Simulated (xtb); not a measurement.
## Polarizability calculation, with input and output: SiNH4SF

The run: polarizability calculation of SiNH4SF. Method and program: PTB (xtb 6.7.1 later snapshot).

The geometry comes from this level: PBE0-D4/def2-TZVP.

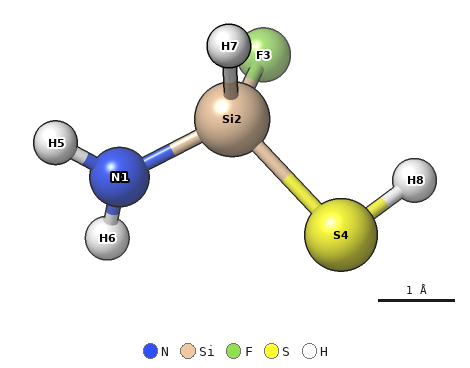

The structure as given in the input (ball-and-stick view, seen at a tilt; atoms are numbered from 1 in the order of the input). Bond lengths as drawn: F–Si 1.60 Å, H–N 1.01 Å, H–S 1.34 Å, H–Si 1.48 Å, N–Si 1.69 Å and S–Si 2.12 Å.

## Input file (geom.xyz)
```
8
start
N     -0.902100     0.955900     0.412200
Si     0.375500    -0.130000     0.216300
F      1.704300     0.467300    -0.449000
S     -0.326800    -1.638000    -1.101100
H     -0.992800     1.530800     1.232700
H     -1.456600     1.286800    -0.359400
H      0.790500    -0.596200     1.554500
H      0.900300    -1.933500    -1.562000
```

Run as:
```bash
xtb geom.xyz --alpha --ptb --parallel 1 | tee xtb.out
```

## Log
```
* xtb version 6.7.1
   ID    Z sym.   atoms
    1    7 N      1
    2   14 Si     2
    3    9 F      3
    4   16 S      4
    5    1 H      5-8

           -------------------------------------------------
          |                Calculation Setup                |
           -------------------------------------------------

          program call               : xtb geom.xyz --alpha --ptb --parallel 1
          coordinate file            : geom.xyz
          omp threads                :                     1

           -------------------------------------------------
          |                      P T B                      |
           -------------------------------------------------

                              @@@ @

          ...................................................
          :                      SETUP                      :
          :.................................................:
          :  # atomic orbitals                  72          :
          :  # shells                           32          :
          :  # electrons                        26          :
          :  # open shells                       0          :
          :  max. iterations                     2          :
          :  Hamiltonian                       PTB          :
          :  PC potential                    false          :
          :  electronic temp.          300.0000000     K    :
          :  -> integral cutoff          0.2500000E+02      :
          :  verbosity level                     2          :
          ...................................................

          --- Calculation progress: ---
              1st iteration...
              2nd iteration...
          --- Two-step SCF done. ---

           -------------------------------------------------
          |                Property Printout                |
           -------------------------------------------------

    * Orbital Energies and Occupations

         #    Occupation            Energy/Eh            Energy/eV
      -------------------------------------------------------------
         1        2.0000           -1.3245727             -36.0435
         2        2.0000           -0.9661939             -26.2915
         3        2.0000           -0.8200178             -22.3138
         4        2.0000           -0.7416566             -20.1815
         5        2.0000           -0.5979630             -16.2714
         6        2.0000           -0.5851182             -15.9219
         7        2.0000           -0.5632583             -15.3270
         8        2.0000           -0.5597755             -15.2323
         9        2.0000           -0.4644775             -12.6391
        10        2.0000           -0.4465740             -12.1519
        11        2.0000           -0.4056630             -11.0387
        12        2.0000           -0.3742915             -10.1850
        13        2.0000           -0.3471953              -9.4477 (HOMO)
        14                          0.1151478               3.1333 (LUMO)
        15                          0.1632473               4.4422
        16                          0.1900044               5.1703
        17                          0.2007964               5.4639
        18                          0.2521586               6.8616
        19                          0.2743248               7.4648
        20                          0.3017012               8.2097
        21                          0.3169494               8.6246
        22                          0.3571072               9.7174
        23                          0.3830289              10.4227
        24                          0.4095167              11.1435
       ...                                ...                  ...
        72                        111.8647033            3043.9935
      -------------------------------------------------------------
                  HL-Gap            0.4623431 Eh           12.5810 eV
             Fermi-level            0.0000000 Eh            0.0000 eV

    * Atomic partial charges (q)     Shell populations (p)
    ------------------------------------------------------------------------------------
      #  sym   q                     1          2          3          4          5
    ------------------------------------------------------------------------------------
      1  N    -0.26696               0.76872    0.32688    2.88071    1.23156    0.05910
      2  Si    0.67601               0.58141    0.14575    1.48420    0.35853    0.75409
      3  F    -0.34686               1.33083    0.48249    3.97093    1.54764    0.01496
      4  S    -0.01650               1.14456    0.42555    3.35497    0.99947    0.09196
      5  H     0.03630               0.60342    0.10204    0.25824
      6  H     0.03779               0.60025    0.10507    0.25689
      7  H    -0.07779               0.77837    0.24209    0.05732
      8  H    -0.04198               0.66168    0.15889    0.22142
    ------------------------------------------------------------------------------------
      total:   0.00000

Wiberg/Mayer (AO) data.
largest (>0.10) Wiberg bond orders for each atom

 ---------------------------------------------------------------------------
     #   Z sym  total        # sym  WBO       # sym  WBO       # sym  WBO
 ---------------------------------------------------------------------------
     1   7      3.166 --     5      1.074     6      1.064     2      1.012
     2  14      3.880 --     1      1.012     4      0.987     3      0.948
                             7      0.915
     3   9      1.042 --     2      0.948
     4  16      2.105 --     8      1.054     2      0.987
     5   1      1.120 --     1      1.074
     6   1      1.121 --     1      1.064
     7   1      1.039 --     2      0.915
     8   1      1.109 --     4      1.054
 ---------------------------------------------------------------------------

Topologies differ in total number of bonds
Writing topology from bond orders to xtbtopo.mol

 --------------------------------------
    Molecular dipole moment (a.u.)
    X        Y        Z
 --------------------------------------
   -0.2732   0.3284   0.1505
 --------------------------------------
    Total dipole moment (a.u. / Debye):
    0.4529   1.1512

 --------------------------------------
    Molecular quadrupole tensor: (a.u.)
         X         Y         Z
    X   -1.9653
    Y  -11.5250    0.8444
    Z    0.5505    2.3990    1.1209

 --------------------------------------
    Numerical polarizability tensor: (a.u.)
         X         Y         Z
    X   43.6414   -2.3093    0.4061
    Y   -2.3093   43.7891    6.6261
    Z    0.4061    6.6261   42.7886
 --------------------------------------
    Total isotropic dipole polarizability (a.u. / Å³):
   43.4064   6.4322

------------------------------------------------------------------------
------------------------------------------------------------------------
 total:
 *  cpu-time:     0 d,  0 h,  0 min,  0.020 sec
 * ratio c/w:     1.000 speedup
 SCF:
 *  cpu-time:     0 d,  0 h,  0 min,  0.018 sec
 * ratio c/w:     1.000 speedup
```

## Key numbers

| quantity | value |
| --- | --- |
| outcome | converged |
| electrons treated | 26 |
| HOMO | −9.45 eV |
| LUMO | 3.13 eV |
| dipole moment | 1.15 D |
| hardware | 1 thread of Arm Neoverse V2, 24 GiB of memory available, shared host |
| peak memory | 0.073 GiB |
